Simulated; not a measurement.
**H2O: geometry relaxation**

H2O, computed with RKS PBE-D4/def2-SVPD.

Figures and captions count atoms from 1; the log counts them from 0 in places.

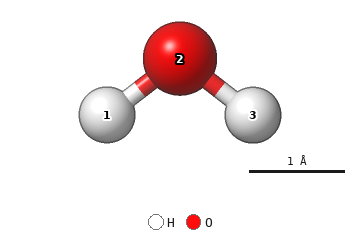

**Figure 1.** The structure as given in the input (ball-and-stick view, seen on its broad side; atoms are numbered from 1 in the order of the input).

Input
```yaml
crystal:
  periodic: [false, false, false]
  atoms:
    - { symbol: H, position_ang: [-0.004442, 0.0, -0.009228] }
    - { symbol: O, position_ang: [-0.003186, 0.0, 0.962675] }
    - { symbol: H, position_ang: [0.937628, 0.0, 1.206553] }
basis:
  gaussian: { orbitals: def2-SVPD }
hamiltonian:
  xc: pbe
  dispersion: d4
output:
  forces: true
relax:
  f_tol: 0.003
  max_steps: 120
```

Run on 1 thread of Arm Neoverse V2, 24 GiB of memory available, shared host.

Launch command:
```bash
dft run input.yaml --threads 1 --pin off --max-ram 2560MiB --backend cpu --events-out ev --progress --plain --runs-dir out
```

What the program printed
```
The last accepted step is kept in [file] (removed where the run ends without a failure and the disk answers)
Engine: dft, aarch64-unknown-linux-gnu
Functional definition: PBE
  parameter kappa = 0.804
  parameter beta = 0.06672455060314922
  exchange = pbe_x(kappa = kappa, mu = beta*pi^2/3)
  correlation = pbe_c(beta = beta)
313 factors; their error is unknown
mean field evaluation 1: about -2070.7833 eV, gradient 5.5e1 eV
mean field evaluation 2: about -2043.9233 eV, gradient 1.3e2 eV
mean field evaluation 4: about -2076.1299 eV, gradient 6.8e-1 eV
mean field evaluation 8: about -2076.1182 eV, gradient 1.3e-1 eV
mean field -2076.11827441 eV, -76.2959393412 hartree, gradient 1.7e-5 eV, S^2 0.000000; 0 other end points of the search recorded, 0 dependent functions left out
the calculation of the forces begins
reference -2076.11830484 eV, -76.2959404595 hartree; 5, 5 occupied and 34, 34 virtual orbitals, 313 factors
relax step   1: F+E_penalty+E_count = -2076.12364083 eV  Δ(F+E_penalty+E_count) = +0.000e0 eV  max|allowed force component| = 2.038e-2 eV/Å  Δτ_max = 0.0000 Å  (23 SCF iters, accepted)
these checks for a lower state are left out or cut short: starts, cluster_reference, orbital_swaps, neighbouring_geometries, increment
313 factors; their error is unknown
mean field evaluation 16: about -2076.1308 eV, gradient 1.4e-1 eV
mean field -2076.11828518 eV, -76.2959397367 hartree, gradient 2.4e-5 eV, S^2 0.000000; 0 other end points of the search recorded, 0 dependent functions left out
the calculation of the forces begins
reference -2076.11831560 eV, -76.2959408549 hartree; 5, 5 occupied and 34, 34 virtual orbitals, 313 factors
relax step   2: F+E_penalty+E_count = -2076.12365244 eV  Δ(F+E_penalty+E_count) = -1.161e-5 eV  max|allowed force component| = 1.180e-2 eV/Å  Δτ_max = 0.0003 Å  (16 SCF iters, accepted)
these checks for a lower state are left out or cut short: starts, cluster_reference, orbital_swaps, neighbouring_geometries, increment
313 factors; their error is unknown
mean field -2076.11829027 eV, -76.2959399239 hartree, gradient 3.4e-5 eV, S^2 0.000000; 0 other end points of the search recorded, 0 dependent functions left out
the calculation of the forces begins
reference -2076.11832069 eV, -76.2959410419 hartree; 5, 5 occupied and 34, 34 virtual orbitals, 313 factors
relax step   3: F+E_penalty+E_count = -2076.12365866 eV  Δ(F+E_penalty+E_count) = -6.226e-6 eV  max|allowed force component| = 7.533e-4 eV/Å  Δτ_max = 0.0005 Å  (16 SCF iters, accepted)
313 factors; their error is unknown
mean field evaluation 32: about -2076.1308 eV, gradient 1.5e-1 eV
```

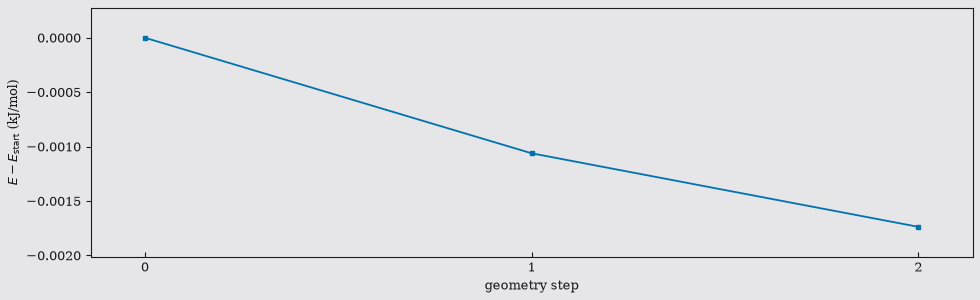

**Figure 2.** Progress of the relaxation, step by step (the first geometry is step 0 here and step 1 in the log). No atom moves by more than 0.005 Å after the best rigid fit. The energy falls by next to nothing (0.0 kJ/mol) in 2 geometry steps. Largest force component: 0.02 eV/Å at the start, 0.00075 eV/Å at the end.

```
mean field -2076.11829027 eV, -76.2959399239 hartree, gradient 3.4e-5 eV, S^2 0.000000; 1 other end points of the search recorded, 0 dependent functions left out
the calculation of the forces begins
reference -2076.11832069 eV, -76.2959410419 hartree; 5, 5 occupied and 34, 34 virtual orbitals, 313 factors
Total energy: -2076.12368909 eV, -76.2961383267 hartree
Atom 0 at    -0.003664    -0.000000    -0.008914 Å, force    -0.000140     0.000000    -0.000753 eV/Å
Atom 1 at    -0.003854    -0.000000     0.963193 Å, force    -0.000555    -0.000000     0.000430 eV/Å
Atom 2 at     0.937518     0.000000     1.205721 Å, force     0.000694     0.000000     0.000324 eV/Å
Dipole moment:     0.302693    -0.000000    -0.234546 e Å
```

Trajectory as extended XYZ (Å, eV, eV/Å), 3 frames, from step=1 to step=3
```
3
Properties=species:S:1:pos:R:3:forces:R:3 step=1 energy=-2076.12364
H    -0.0044    0.0000   -0.0092    0.0115   0.0000  -0.0062
O    -0.0032    0.0000    0.9627   -0.0204   0.0000   0.0158
H     0.9376    0.0000    1.2066    0.0089   0.0000  -0.0096
3
Properties=species:S:1:pos:R:3:forces:R:3 step=2 energy=-2076.12365
H    -0.0041    0.0000   -0.0091    0.0068   0.0000  -0.0034
O    -0.0035    0.0000    0.9629   -0.0118   0.0000   0.0091
H     0.9376    0.0000    1.2062    0.0050   0.0000  -0.0058
3
Properties=species:S:1:pos:R:3:forces:R:3 step=3 energy=-2076.12366
H    -0.0037    0.0000   -0.0089   -0.0001   0.0000  -0.0008
O    -0.0039    0.0000    0.9632   -0.0006   0.0000   0.0004
H     0.9375    0.0000    1.2057    0.0007   0.0000   0.0003
```

Results in brief

```json
{"quantity": "outcome", "value": "converged"}
{"quantity": "total energy", "value": "−2076.1237 eV"}
{"quantity": "mean-field energy", "value": "−2076.1183 eV"}
{"quantity": "largest force (length of the vector) at the end", "value": "0.001 eV/Å"}
{"quantity": "wall time", "value": "0.9 s"}
{"quantity": "peak memory", "value": "0.08 GiB"}
```
